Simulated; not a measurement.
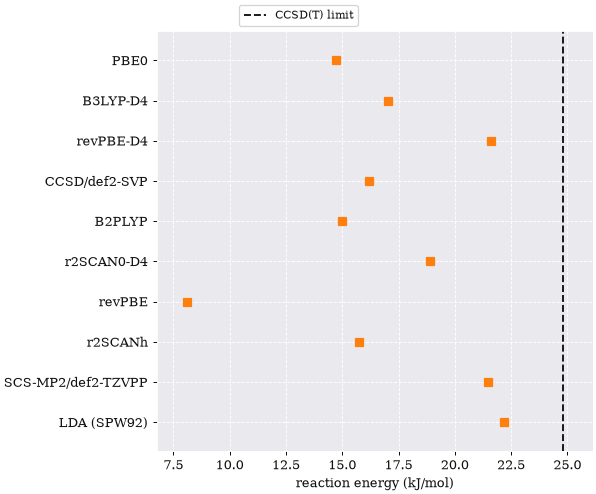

Electronic reaction energy of C₄H₁₁N (CCNCC) + H₂O (O) → C₂H₆O (CCO) + C₂H₇N (CCN) (SMILES in brackets) at several levels (functionals in def2-TZVPP unless a basis is named), isolated molecules at PBE0-D4 triple-zeta geometries, minima by their frequencies, no zero-point or thermal terms. The line is frozen-core CCSD(T) at the basis limit (MP2 extrapolated from triple and quadruple zeta, plus CCSD(T) less MP2 in a smaller set). B2PLYP holds a correlation term that converges slowly with the basis, so part of the distance to the limit is basis error. No dispersion term is added to PBE0, B2PLYP, revPBE and r2SCANh. The distance of CCSD/def2-SVP and SCS-MP2/def2-TZVPP to the limit includes basis error.

Q: What do zero-point energy and temperature add?

A: Zero-point change 5.4 kJ/mol; at 298.15 K and 1 bar the CCSD(T) limit plus thermal terms gives an enthalpy of reaction of 27.4 and a free energy of 22.3 kJ/mol (harmonic PBE0-D4 modes, ideal gas).

Q: Which level comes closest to the line (CCSD(T) limit), and which misses most?

A: Closest LDA (SPW92) (22.2 kJ/mol), against 24.8 kJ/mol; farthest revPBE (8.1 kJ/mol).

Note: one conformer of each flexible molecule.
